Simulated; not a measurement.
# SiC5: from a guess to a relaxed structure, part 2 of 3

Where does this trial cell of SiC5 go when cell and atoms are let free?

DFT PBE, scalar-relativistic, plane waves, PAW. The steps go on from the part before.

## 4. Rough relaxation on the coarse mesh

The input, input.yaml:

```yaml
crystal:
  lattice:
    - [0.0, 3.54145726, 3.54145726]
    - [3.54145726, 0.0, 3.54145726]
    - [3.54145726, 3.54145726, 0.0]
  atoms:
    - { symbol: Si, position: [0.0, 0.0, 0.0] }
    - { symbol: C, position: [0.75, 0.75, 0.75] }
    - { symbol: C, position: [0.375, 0.375, 0.875] }
    - { symbol: C, position: [0.375, 0.875, 0.375] }
    - { symbol: C, position: [0.875, 0.375, 0.375] }
    - { symbol: C, position: [0.375, 0.375, 0.375] }
basis:
  ecutwfc: 420
kpoints:
  mp_grid: { grid: [4, 4, 4] }
hamiltonian:
  xc: pbe
scf:
  occupations: { method: gaussian, width: 0.1 }
  lower_state_search: "off"
output:
  forces: true
  stress: true
  eigenvalues: true
relax:
  adjacent_minimum: "off"
  f_tol: 0.04
  max_steps: 70
  cell: { stress_tol: 0.4 }
```

Started as:

```bash
dft run input.yaml --threads 1 --pin off --max-ram 2560MiB --backend cpu --events-out ev --progress --plain --runs-dir out
```

The program printed:

```text
Warning: RAYON_NUM_THREADS=1 ignored (pool sized by the plan → 1); use --threads N
Engine: dft, x86_64-unknown-linux-gnu
Pseudopotentials: kind: paw
Pseudopotential: Si, paw, valence charge 4, recommended cutoff 420 eV (normal), Si.paw
Pseudopotential: C, paw, valence charge 4, recommended cutoff 420 eV (normal), C.paw
Functional definition: PBE
  parameter kappa = 0.804
  parameter beta = 0.06672455060314922
  exchange = pbe_x(kappa = kappa, mu = beta*pi^2/3)
  correlation = pbe_c(beta = beta)
Crystal: 6 atoms, lattice volume = 88.833 Å³
Basis set: ecut = 420 eV, 1807 PW (Γ), exchange–correlation on 72×72×72 points (8 copies of the dense FFT grid, shifted against one another)
Bands: 18, of which v1, the nominal top of the filled ones, is band 12 counted from 1 (11 counted from 0)
Symmetry: 24 space group operations
Space group: F-43m (ITA 216), of the structure as read, at distance tolerance 4.5e-5 Å
k-points: 8 of 64 (time reversal used)
Non-local potential: Si, projectors of the file, l = 0: 2, l = 1: 2, l = 2: 2
Non-local potential: C, projectors of the file, l = 0: 2, l = 1: 2, l = 2: 1
PAW form: soft (Blöchl's): semilocal exchange-correlation on the pseudo side does not see the compensation charge
PAW one-centre angular grid: Si, 110 points (default); XC on 64 Gauss nodes
PAW one-centre angular grid: C, 110 points (default); XC on 64 Gauss nodes
Initial density: superposition of atomic densities (neutral atoms: chi_scale 0, normalization atom), corrected by the library's trained network
Initial wavefunctions: pseudopotential atomic-orbital guess
Functional: x = pbe(κ = 0.804, μ = 0.2195149727645171), c = pbe(β = 0.06672455060314922)
SCF iter   1: F=—  HF=-1862.600898 eV  |F-HF|=—  |Δ(HF+E_count)|=         —  Δρ=3.81e-3  dr2=1.98e-2  ethr=1.77e-3  ⟨swp⟩=5.8  Hψ=640  notcnv=0
preconditioner: auto → Kerker (q_TF=auto, 2.194 Å⁻¹)  [metal: Δε(μ)=0.098 eV  Ē_g=6.356 eV  σ=0.100 eV  W_gap=0.43  n_scr=14 (ndim 8)  ℏωp=19.3 eV  f_vac=0.000  D(μ)=4.00/eV (n_scr^D=26)]
SCF iter   2: F=—  HF=-1862.596793 eV  |F-HF|=—  |Δ(HF+E_count)|=   4.10e-3  Δρ=1.84e-3  dr2=4.59e-3  ethr=8.24e-5  ⟨swp⟩=1.1  Hψ=217  notcnv=0
SCF iter   3: F=—  HF=-1862.596528 eV  |F-HF|=—  |Δ(HF+E_count)|=   2.65e-4  Δρ=3.35e-4  dr2=1.09e-4  ethr=1.91e-5  ⟨swp⟩=2.6  Hψ=214  notcnv=0
SCF iter   4: F=—  HF=-1862.596541 eV  |F-HF|=—  |Δ(HF+E_count)|=   1.32e-5  Δρ=9.77e-5  dr2=8.75e-6  ethr=4.55e-7  ⟨swp⟩=2.0  Hψ=230  notcnv=0
SCF iter   5: F=—  HF=-1862.596535 eV  |F-HF|=—  |Δ(HF+E_count)|=   6.07e-6  Δρ=1.60e-5  dr2=1.57e-7  ethr=3.65e-8  ⟨swp⟩=2.5  Hψ=237  notcnv=0
SCF iter   6: F=-1862.596535 eV  HF=-1862.596535 eV  |F-HF|=3.79e-10  |Δ(HF+E_count)|=   8.85e-8  Δρ=2.53e-6  dr2=5.38e-9  ethr=4.17e-10  ⟨swp⟩=5.4  Hψ=515  notcnv=0
SCF 1 converged in 6 iterations: F = -1862.596535 eV  dr2 = 5.38e-9
relax step   1: F+E_penalty+E_count = -1862.59653494 eV  Δ(F+E_penalty+E_count) = +0.000e0 eV  max|allowed force component| = 1.125e-1 eV/Å  Δτ_max = 0.0000 Å  P = -24.268 GPa  Ω = 88.833 Å³  (6 SCF iters, dr2 threshold 1.00e-7 eV, accepted)
Crystal: 6 atoms, lattice volume = 76.464 Å³
Basis set: ecut = 420 eV, 1459 PW (Γ), exchange–correlation on 72×72×72 points (8 copies of the dense FFT grid, shifted against one another)
Initial density: handed on by an earlier stage of this run
Initial wavefunctions: those handed on with the density
iter 1 solved again at ethr=3.33e-5 eV; its pass at ethr=3.10e-3 eV (dr2=8.00e-3 eV) is discarded
SCF iter   1: F=—  HF=-1864.538611 eV  |F-HF|=—  |Δ(HF+E_count)|=         —  Δρ=3.22e-3  dr2=7.86e-3  ethr=3.33e-5  ⟨swp⟩=1.0  Hψ=1021  notcnv=0
preconditioner: auto → Kerker (q_TF=auto, 2.249 Å⁻¹)  [metal: Δε(μ)=0.004 eV  Ē_g=6.915 eV  σ=0.100 eV  W_gap=0.02  n_scr=14 (ndim 8)  ℏωp=20.8 eV  f_vac=0.000  D(μ)=9.23/eV (n_scr^D=136)]
SCF iter   2: F=—  HF=-1864.538294 eV  |F-HF|=—  |Δ(HF+E_count)|=   3.17e-4  Δρ=1.80e-3  dr2=2.38e-3  ethr=3.27e-5  ⟨swp⟩=1.1  Hψ=147  notcnv=0
SCF iter   3: F=—  HF=-1864.538214 eV  |F-HF|=—  |Δ(HF+E_count)|=   8.02e-5  Δρ=2.79e-4  dr2=6.56e-5  ethr=9.91e-6  ⟨swp⟩=2.4  Hψ=200  notcnv=0
SCF iter   4: F=—  HF=-1864.538216 eV  |F-HF|=—  |Δ(HF+E_count)|=   2.37e-6  Δρ=3.84e-5  dr2=1.23e-6  ethr=2.73e-7  ⟨swp⟩=3.0  Hψ=259  notcnv=0
iter 5 did not close the SCF: its close was put off for the readings that it lacked (scf_convergence_deferred on its scf_iter line)
SCF iter   5: F=-1864.538217 eV  HF=-1864.538217 eV  |F-HF|=1.81e-8  |Δ(HF+E_count)|=   1.30e-7  Δρ=7.20e-6  dr2=5.79e-8  ethr=5.12e-9  ⟨swp⟩=2.2  Hψ=218  notcnv=0
SCF iter   6: F=-1864.538217 eV  HF=-1864.538217 eV  |F-HF|=2.12e-10  |Δ(HF+E_count)|=   2.29e-9  Δρ=8.80e-7  dr2=4.08e-10  ethr=2.41e-10  ⟨swp⟩=1.9  Hψ=451  notcnv=0
SCF 2 converged in 6 iterations: F = -1864.538217 eV  dr2 = 4.08e-10
relax step   2: F+E_penalty+E_count = -1864.53821654 eV  Δ(F+E_penalty+E_count) = -1.942e0 eV  max|allowed force component| = 2.826e-1 eV/Å  Δτ_max = 0.0107 Å  P = -25.453 GPa  Ω = 76.464 Å³  energy of the carried Pulay correction = +1.847e-2 eV  (6 SCF iters, dr2 threshold 6.00e-7 eV, accepted)
Crystal: 6 atoms, lattice volume = 65.190 Å³
Basis set: ecut = 420 eV, 1243 PW (Γ), exchange–correlation on 72×72×72 points (8 copies of the dense FFT grid, shifted against one another)
iter 1 solved again at ethr=2.31e-4 eV; its pass at ethr=3.10e-3 eV (dr2=5.55e-2 eV) is discarded
SCF iter   1: F=—  HF=-1866.490843 eV  |F-HF|=—  |Δ(HF+E_count)|=         —  Δρ=1.15e-2  dr2=5.50e-2  ethr=2.31e-4  ⟨swp⟩=1.0  Hψ=1015  notcnv=0
preconditioner: auto → Kerker (q_TF=auto, 2.310 Å⁻¹)  [metal: Δε(μ)=0.053 eV  Ē_g=7.613 eV  σ=0.100 eV  W_gap=0.28  n_scr=14 (ndim 8)  ℏωp=22.5 eV  f_vac=0.000  D(μ)=6.41/eV (n_scr^D=64)]
SCF iter   2: F=—  HF=-1866.482960 eV  |F-HF|=—  |Δ(HF+E_count)|=   7.88e-3  Δρ=5.42e-3  dr2=1.20e-2  ethr=2.29e-4  ⟨swp⟩=1.0  Hψ=144  notcnv=0
SCF iter   3: F=—  HF=-1866.481189 eV  |F-HF|=—  |Δ(HF+E_count)|=   1.77e-3  Δρ=5.63e-4  dr2=1.84e-4  ethr=5.02e-5  ⟨swp⟩=2.8  Hψ=231  notcnv=0
SCF iter   4: F=—  HF=-1866.481211 eV  |F-HF|=—  |Δ(HF+E_count)|=   2.23e-5  Δρ=6.70e-5  dr2=3.50e-6  ethr=7.65e-7  ⟨swp⟩=2.1  Hψ=239  notcnv=0
iter 5 did not close the SCF: its close was put off for the readings that it lacked (scf_convergence_deferred on its scf_iter line)
SCF iter   5: F=-1866.481212 eV  HF=-1866.481212 eV  |F-HF|=2.99e-9  |Δ(HF+E_count)|=   3.10e-7  Δρ=1.76e-5  dr2=1.88e-7  ethr=1.46e-8  ⟨swp⟩=2.9  Hψ=262  notcnv=0
SCF iter   6: F=-1866.481212 eV  HF=-1866.481212 eV  |F-HF|=2.79e-9  |Δ(HF+E_count)|=   3.82e-8  Δρ=2.71e-6  dr2=6.93e-9  ethr=7.82e-10  ⟨swp⟩=2.2  Hψ=521  notcnv=0
SCF 3 converged in 6 iterations: F = -1866.481212 eV  dr2 = 6.93e-9
relax step   3: F+E_penalty+E_count = -1866.48121166 eV  Δ(F+E_penalty+E_count) = -1.943e0 eV  max|allowed force component| = 1.019e0 eV/Å  Δτ_max = 0.0538 Å  P = -21.473 GPa  Ω = 65.190 Å³  energy of the carried Pulay correction = +3.789e-2 eV  (6 SCF iters, dr2 threshold 6.00e-7 eV, accepted)
[... 10 lines left out ...]
relax step   4: F+E_penalty+E_count = -1868.86498193 eV  Δ(F+E_penalty+E_count) = -2.384e0 eV  max|allowed force component| = 1.693e0 eV/Å  Δτ_max = 0.1464 Å  P = -7.934 GPa  Ω = 55.116 Å³  energy of the carried Pulay correction = +5.783e-2 eV  (6 SCF iters, dr2 threshold 6.00e-7 eV, accepted)
[... 10 lines left out ...]
relax step   5: F+E_penalty+E_count = -1869.97146542 eV  Δ(F+E_penalty+E_count) = -1.106e0 eV  max|allowed force component| = 8.827e-1 eV/Å  Δτ_max = 0.1948 Å  P = +22.887 GPa  Ω = 49.245 Å³  energy of the carried Pulay correction = +7.076e-2 eV  (6 SCF iters, dr2 threshold 6.00e-7 eV, accepted)
[... 10 lines left out ...]
relax step   6: F+E_penalty+E_count = -1870.17980485 eV  Δ(F+E_penalty+E_count) = -2.083e-1 eV  max|allowed force component| = 1.095e0 eV/Å  Δτ_max = 0.0564 Å  P = -0.326 GPa  Ω = 54.187 Å³  energy of the carried Pulay correction = +5.980e-2 eV  (7 SCF iters, dr2 threshold 6.00e-7 eV, accepted)
[... 11 lines left out ...]
relax step   7: F+E_penalty+E_count = -1870.44107754 eV  Δ(F+E_penalty+E_count) = -2.613e-1 eV  max|allowed force component| = 7.433e-2 eV/Å  Δτ_max = 0.0833 Å  P = +0.555 GPa  Ω = 57.952 Å³  energy of the carried Pulay correction = +5.194e-2 eV  (7 SCF iters, dr2 threshold 6.00e-7 eV, accepted)
[... 11 lines left out ...]
relax step   8: F+E_penalty+E_count = -1870.44164212 eV  Δ(F+E_penalty+E_count) = -5.646e-4 eV  max|allowed force component| = 6.298e-3 eV/Å  Δτ_max = 0.0024 Å  P = +0.066 GPa  Ω = 58.038 Å³  energy of the carried Pulay correction = +5.177e-2 eV  (6 SCF iters, dr2 threshold 6.00e-7 eV, accepted)
Basis set: ecut = 420 eV, 1139 PW (Γ), exchange–correlation on 60×60×60 points (8 copies of the dense FFT grid, shifted against one another)
Initial wavefunctions: pseudopotential atomic-orbital guess (no wavefunctions were taken with the density)
iter 1 solved again at ethr=2.57e-7 eV; its pass at ethr=3.10e-3 eV (dr2=6.16e-5 eV) is discarded
SCF iter   1: F=—  HF=-1870.425759 eV  |F-HF|=—  |Δ(HF+E_count)|=         —  Δρ=6.81e-4  dr2=3.76e-5  ethr=2.57e-7  ⟨swp⟩=3.0  Hψ=1150  notcnv=0
preconditioner: auto → Kerker (q_TF=auto, 2.355 Å⁻¹)  [metal: Δε(μ)=0.094 eV  Ē_g=9.242 eV  σ=0.100 eV  W_gap=0.49  n_scr=14 (ndim 8)  ℏωp=23.9 eV  f_vac=0.000  D(μ)=4.75/eV (n_scr^D=58)]
SCF iter   2: F=—  HF=-1870.425841 eV  |F-HF|=—  |Δ(HF+E_count)|=   8.16e-5  Δρ=3.64e-4  dr2=1.02e-5  ethr=1.57e-7  ⟨swp⟩=2.0  Hψ=229  notcnv=0
SCF iter   3: F=—  HF=-1870.425874 eV  |F-HF|=—  |Δ(HF+E_count)|=   3.35e-5  Δρ=1.48e-5  dr2=4.91e-8  ethr=4.25e-8  ⟨swp⟩=2.0  Hψ=235  notcnv=0
SCF iter   4: F=—  HF=-1870.425873 eV  |F-HF|=—  |Δ(HF+E_count)|=   1.78e-6  Δρ=1.91e-6  dr2=2.45e-9  ethr=2.05e-10  ⟨swp⟩=2.1  Hψ=234  notcnv=0
iter 5 did not close the SCF: its close was put off for the readings that it lacked (scf_convergence_deferred on its scf_iter line)
SCF iter   5: F=-1870.425873 eV  HF=-1870.425873 eV  |F-HF|=1.36e-10  |Δ(HF+E_count)|=  1.18e-10  Δρ=5.46e-7  dr2=2.69e-10  ethr=1.02e-11  ⟨swp⟩=2.5  Hψ=240  notcnv=0
SCF iter   6: F=-1870.425873 eV  HF=-1870.425873 eV  |F-HF|=2.27e-12  |Δ(HF+E_count)|=  4.55e-13  Δρ=9.38e-8  dr2=9.34e-12  ethr=1.12e-12  ⟨swp⟩=2.0  Hψ=384  notcnv=0
SCF 9 converged in 6 iterations: F = -1870.425873 eV  dr2 = 9.34e-12
relax step   9: F+E_penalty+E_count = -1870.42587252 eV  Δ(F+E_penalty+E_count) = +1.577e-2 eV  max|allowed force component| = 4.956e-3 eV/Å  Δτ_max = 0.0000 Å  P = -0.262 GPa  Ω = 58.038 Å³  stress off target by 2.62e-1 GPa  SCF on the basis re-selected at this cell (its energy is not comparable with the rows above)  (6 SCF iters)
basis re-selected at this cell: Δ(F+E_penalty+E_count) = +1.577e-2 eV, ΔP = -0.328 GPa vs the last step (what re-selecting the basis moved, of the pressure what is left beyond the Pulay correction that the steps carried, after the strain that the cell walked since its last selection, with what the two solves' SCF thresholds leave and, on support functions, any second-order correction that the steps lacked; it is no measure of the basis error at this ecutwfc). The dense FFT grid was sized anew with the basis: this SCF ran on 30×30×30 points, the steps before it on 36×36×36, so part of this shift can come from that change (see relax.cell in the input reference). This SCF's stress stands 2.62e-1 GPa from its target on what of the cell is left free (relax.cell.stress_tol is 4.00e-1 GPa) and its largest allowed force component is 4.96e-3 eV/Å (relax.f_tol is 4.00e-2 eV/Å): within both
SCF converged after 6 iterations
Free energy (F): -1870.425873 eV
Harris-Foulkes:  -1870.425873 eV  (|F-HF|=2.27e-12)
Internal energy: -1870.402144 eV  (E = F + TS)
E sigma→0 (E₀):  -1870.414008 eV
Entropy (-TS):   -0.023728 eV (-3.955 meV/atom)
Fermi energy:    7.494422 eV
--- Per-component energies (eV) ---
  E_band       = 23.922382
  E_kinetic    = 452.273314
  E_local      = -521.783938  (includes V_loc(G=0)·N_el)
  E_nonlocal   = 165.176086
  E_hartree    = 144.338236
  E_xc         = -287.585896
  E_vxc        = -333.834260  (∫ρ·V_xc dr)
  E_paw        = -1001.265709  (= ΣΔE_a)
  E_vpaw       = -26.585302  (= ΣTr[D̂ρ^β])
  E_aug_tail   = 0.000026  (compensation charges beyond the density's cutoff)
  E_ewald      = -821.554262
  E_smearing   = -0.023728  (= −TS)
  E_closure    = 0.000000  (closes the sum)
  Σ components = -1870.425873   (vs F -1870.425873, Δ=0.00e0)
--- Forces (eV/Å), atoms counted from 1 ---
  atom   1  Si     0.00000000    -0.00000000     0.00000000
  atom   2  C      0.00000000    -0.00000000     0.00000000
  atom   3  C     -0.00495628    -0.00495628     0.00495628
  atom   4  C     -0.00495628     0.00495628    -0.00495628
  atom   5  C      0.00495628    -0.00495628    -0.00495628
  atom   6  C      0.00495628     0.00495628     0.00495628
  max |Σ_I F_I| component: 5.05e-16 eV/Å
--- Stress (GPa, compression-positive) ---
       -0.261537       0.000000      -0.000000
        0.000000      -0.261537      -0.000000
       -0.000000      -0.000000      -0.261537
  P = ⅓ Tr σ = -0.2615 GPa (-2.615 kbar)
--- Band table (eV; the first three rows and the last of 8) ---
  k-point 0: bands = ["-12.9200", "-3.5827", "-1.4049", "-1.4049", "-1.4049", "2.6866", "4.3881", "4.3881", "4.3881", "5.2773", "5.2773", "5.8998", "6.5812", "6.5812", "6.5812", "12.7593", "12.7593", "12.7593"]
  k-point 1: bands = ["-12.8048", "-4.2879", "-1.5194", "-1.5194", "-0.7985", "1.5394", "3.8314", "3.8314", "4.1181", "5.4520", "5.4520", "7.3107", "8.1733", "8.2612", "8.2612", "11.8847", "11.8847", "11.9363"]
  k-point 2: bands = ["-12.6825", "-4.8141", "-1.6177", "-1.6177", "-0.3071", "0.4797", "3.1952", "3.1952", "5.8409", "6.1452", "6.7921", "6.7921", "9.2490", "9.2490", "9.2682", "10.3056", "10.3056", "12.8304"]
  k-point 7: bands = ["-12.6111", "-3.6635", "-3.4826", "-2.8639", "-0.5207", "2.3797", "3.7752", "3.8004", "5.6958", "6.3434", "6.8963", "7.2313", "7.5306", "9.0496", "9.1974", "11.3582", "12.5724", "12.6039"]
--- Relaxed structure (8 steps of the walk, 8 accepted, 1 SCFs on fresh bases) ---
  F+E_penalty+E_count = -1870.42587252 eV   max|allowed force component| = 4.956e-3 eV/Å   (the final SCF, on the basis selected at the relaxed cell)
  cell:  # Å, volume = 58.0384 Å³
    - [-2.098993626096758e-33, 3.072995019242742, 3.072995019242742]
    - [3.072995019242742, -1.783548906049683e-33, 3.072995019242742]
    - [3.072995019242742, 3.072995019242742, 9.201835973972986e-34]
  atoms:
    - { symbol: Si, position: [-1.1837636578670103e-18, 1.224583094345174e-19, 9.388470389979738e-19] }
    - { symbol: C, position: [0.75, 0.75, 0.75] }
    - { symbol: C, position: [0.33992118347488465, 0.33992118347488465, 0.9802364495753458] }
    - { symbol: C, position: [0.33992118347488465, 0.9802364495753458, 0.33992118347488465] }
    - { symbol: C, position: [0.9802364495753458, 0.33992118347488465, 0.33992118347488465] }
    - { symbol: C, position: [0.33992118347488465, 0.33992118347488465, 0.33992118347488465] }
```

It took 15 s on 1 thread of Intel Xeon at 2.70GHz, shared host; peak memory 0.36 GiB.

Step by step:

```
step  energy from step 1 (eV/cell)  largest force component (eV/Å)  pressure (GPa)  volume (Å³)
   1                        0.0000                          0.1125          -24.27        88.83
   2                       -1.9417                          0.2826          -25.45        76.46
   3                       -3.8847                          1.0193          -21.47        65.19
   4                       -6.2684                          1.6930           -7.93        55.12
   5                       -7.3749                          0.8827           22.89        49.25
   6                       -7.5833                          1.0950           -0.33        54.19
   7                       -7.8445                          0.0743            0.55        57.95
   8                       -7.8451                          0.0063            0.07        58.04
   9                       -7.8293                          0.0050           -0.26        58.04
```

Step 1 is the start. Step 9 repeats the geometry before it on a plane-wave basis chosen anew for that cell, so its energy need not be comparable with the rows above.

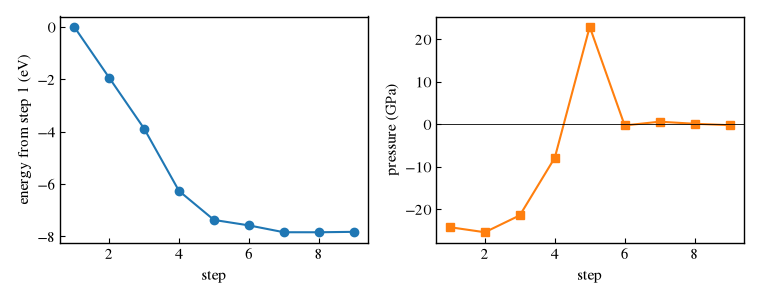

Energy and pressure along the relaxation.

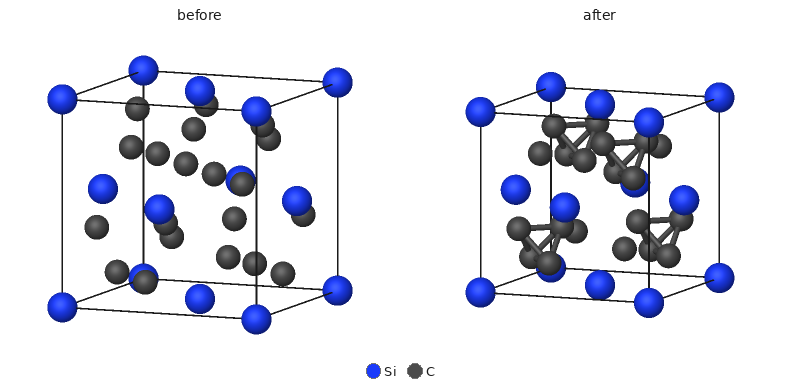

Before and after, at one scale.

Lengths and angles in the start's conventional setting:

|  | before | after | change |
| --- | --- | --- | --- |
| a (Å) | 7.083 | 6.146 | -13.2 % |
| b (Å) | 7.083 | 6.146 | -13.2 % |
| c (Å) | 7.083 | 6.146 | -13.2 % |
| volume (Å³/atom) | 14.81 | 9.67 | -34.7 % |
| shortest distance (Å) | 2.504 | 1.563 | -37.6 % |
| space group (0.01 Å) | F-43m | F-43m | same |

The run keeps the 24 symmetry operations of the start, so it could not have lowered the symmetry.

## 5. Coarse relaxation, continued

The end of the coarse run is made exact in the group found at a tolerance of 0.06 Å and reduced to its primitive cell.

The input, input.yaml:

```yaml
crystal:
  lattice:
    - [0.0, 3.0729950192, 3.0729950192]
    - [3.0729950192, 0.0, 3.0729950192]
    - [3.0729950192, 3.0729950192, 0.0]
  atoms:
    - { symbol: Si, position: [0.0, 0.0, 0.0] }
    - { symbol: C, position: [0.25, 0.25, 0.25] }
    - { symbol: C, position: [0.6600788165, 0.6600788165, 0.6600788165] }
    - { symbol: C, position: [0.0197635504, 0.6600788165, 0.6600788165] }
    - { symbol: C, position: [0.6600788165, 0.6600788165, 0.0197635504] }
    - { symbol: C, position: [0.6600788165, 0.0197635504, 0.6600788165] }
basis:
  ecutwfc: 420
kpoints:
  mp_grid: { grid: [6, 6, 6] }
hamiltonian:
  xc: pbe
scf:
  occupations: { method: gaussian, width: 0.1 }
  lower_state_search: "off"
output:
  forces: true
  stress: true
  eigenvalues: true
relax:
  adjacent_minimum: "off"
  f_tol: 0.04
  max_steps: 70
  cell: { stress_tol: 0.4 }
```

Started as:

```bash
dft run input.yaml --threads 1 --pin off --max-ram 2560MiB --backend cpu --events-out ev --progress --plain --runs-dir out
```

The program printed, cut to the lines that bear on the results:

```text
[...]
relax step   4: F+E_penalty+E_count = -1870.46324534 eV  Δ(F+E_penalty+E_count) = +4.575e-4 eV  max|allowed force component| = 5.128e-4 eV/Å  Δτ_max = 0.0000 Å  P = -0.023 GPa  Ω = 57.855 Å³  stress off target by 2.25e-2 GPa  SCF on the basis re-selected at this cell (its energy is not [...]
SCF converged after 7 iterations
Free energy (F): -1870.463245 eV
[...]
E sigma→0 (E₀):  -1870.448828 eV
[...]
  atoms:
    - { symbol: Si, position: [2.033629770305436e-19, 1.2103921622629112e-19, 1.2103921622629196e-19] }
    - { symbol: C, position: [0.25, 0.25, 0.25] }
    - { symbol: C, position: [0.6595692204438158, 0.6595692204438158, 0.6595692204438158] }
    - { symbol: C, position: [0.02129233866855207, 0.6595692204438158, 0.6595692204438158] }
    - { symbol: C, position: [0.6595692204438158, 0.6595692204438158, 0.02129233866855207] }
    - { symbol: C, position: [0.6595692204438158, 0.02129233866855207, 0.6595692204438158] }
```

It took 8.9 s on 1 thread of Intel Xeon at 2.70GHz, shared host; peak memory 0.34 GiB.

## 6. Spin check on a coarse mesh

The input, input.yaml:

```yaml
crystal:
  lattice:
    - [0.0, 3.0697490687, 3.0697490687]
    - [3.0697490687, 0.0, 3.0697490687]
    - [3.0697490687, 3.0697490687, 0.0]
  atoms:
    - { symbol: Si, position: [0.0, 0.0, 0.0] }
    - { symbol: C, position: [0.75, 0.75, 0.75], spin: 1.0 }
    - { symbol: C, position: [0.3404307796, 0.9787076613, 0.3404307796], spin: 1.0 }
    - { symbol: C, position: [0.3404307796, 0.3404307796, 0.9787076613], spin: 1.0 }
    - { symbol: C, position: [0.3404307796, 0.3404307796, 0.3404307796], spin: 1.0 }
    - { symbol: C, position: [0.9787076613, 0.3404307796, 0.3404307796], spin: 1.0 }
basis:
  ecutwfc: 420
kpoints:
  mp_grid: { grid: [6, 6, 6] }
hamiltonian:
  xc: pbe
scf:
  occupations: { method: gaussian, width: 0.1 }
  lower_state_search: "off"
output:
  forces: true
  stress: true
  eigenvalues: true
  populations: true
magnetization:
  spin_polarized: true
```

Started as:

```bash
dft run input.yaml --threads 1 --pin off --max-ram 2560MiB --backend cpu --events-out ev --progress --plain --runs-dir out
```

The program printed, cut to the lines that bear on the results:

```text
[...]
SCF converged after 24 iterations
Magnetization: 0.0111 μB (12.0056 up, 11.9944 down)
Absolute magnetization: 0.0111 μB (∫|ρ↑−ρ↓|, with the PAW one-centre terms)
Spin contamination: 0.0000 ħ² per cell (⟨S²⟩ above its minimum at these occupations)
[...]
--- Löwdin populations: 6 sites ---
  site symbol       q [e]    m [muB]
     0     Si      3.1776     0.0012
     1      C      4.0769     0.0002
     2      C      4.1192     0.0024
     3      C      4.1192     0.0024
     4      C      4.1192     0.0024
     5      C      4.1192     0.0024
  spilling = 0.011197 (of n_electrons = 24.000000)
```

It took 14 s on 1 thread of Intel Xeon at 2.70GHz, shared host; peak memory 0.35 GiB.

By site:

```csv
atom,Löwdin electrons
Si1,3.18
C2,4.08
C3,4.12
C4,4.12
C5,4.12
C6,4.12
```

The Löwdin counts miss 0.27 of the 24 electrons, which the atomic orbitals do not span, so they are no charges.

The same cell is solved with trial moments on C. The largest site moment that stays is 0.00 μB and the cell's total 0.01 μB. The workflow keeps spin only above 0.25 μB on a site, so the next run goes without spin.

(Part 2 of 3 ends here.)
